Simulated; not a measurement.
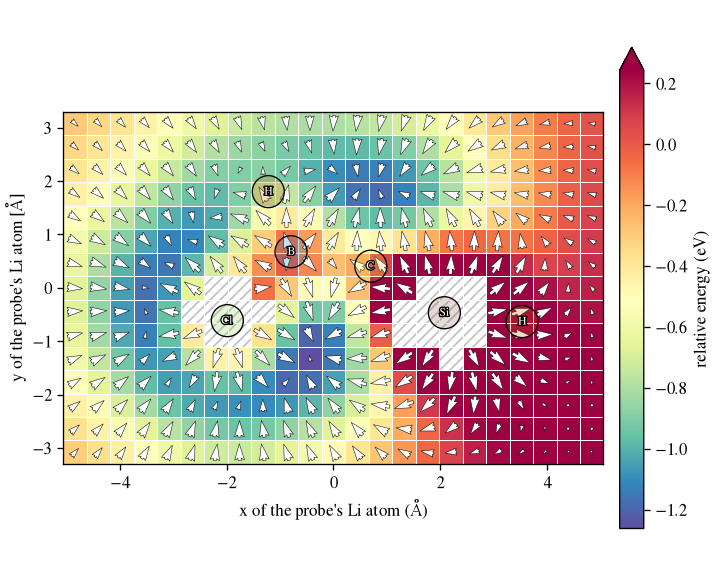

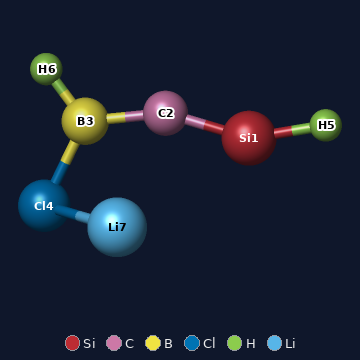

Energy landscape of CH₂BClSi (SMILES [SiH]#CBCl) with the probe Li+. The probe is moved over a plane parallel to the molecule's main plane, 1.70 Å above it. The first coordinate is: x of the probe's Li atom; the second: y of the probe's Li atom. Nothing is relaxed (molecule and probe rigid). The scan uses a 23 × 15 grid. At 20 points there is no value (left out of the scan, as a rule where atoms come close). Energies: eV, counted from molecule and probe far apart, each relaxed in its own basis (no counterpoise correction). The restricted reference is unstable at some or all points, so the energies there are unreliable. Computed with an electronic-structure code, RHF-MP2, frozen core/def2-SVP.

The picture shows one coloured cell a grid point, arrows along the force (downhill), their lengths compressed, labelled circles for the molecule's atoms, projected on the plane, one colour for all values above the top of the scale, hatched blanks where no value was computed. The second picture is the structure at the lowest point.

Summarise what can be read from the map.

Answer. The lowest grid point is at x of the probe's Li atom = −0.44 Å, y of the probe's Li atom = −1.32 Å [nearest 1 Cl at 2.40 Å], −1.26 eV from molecule and probe far apart, each relaxed in its own basis (no counterpoise correction). Higher local minima lie near x of the probe's Li atom = 0.88 Å, y of the probe's Li atom = 1.76 Å [nearest 1 C at 2.18 Å] (0.08 eV above the lowest at that grid point); x of the probe's Li atom = −3.52 Å, y of the probe's Li atom = 0.00 Å [nearest 1 Cl at 2.37 Å] (0.09 eV above the lowest at that grid point). The highest grid point, x of the probe's Li atom = 2.64 Å, y of the probe's Li atom = −1.32 Å [nearest 1 Si at 1.98 Å and 1 H at 2.04 Å], lies 2.60 eV above the lowest. Fitted over the points near the minimum, the curvatures are about 0.5 and 1.6 eV/Å² along the soft and the stiff direction.

Time for the 325 points that were run: 18 min on 1 thread of Arm Neoverse V2, with other jobs on the host.
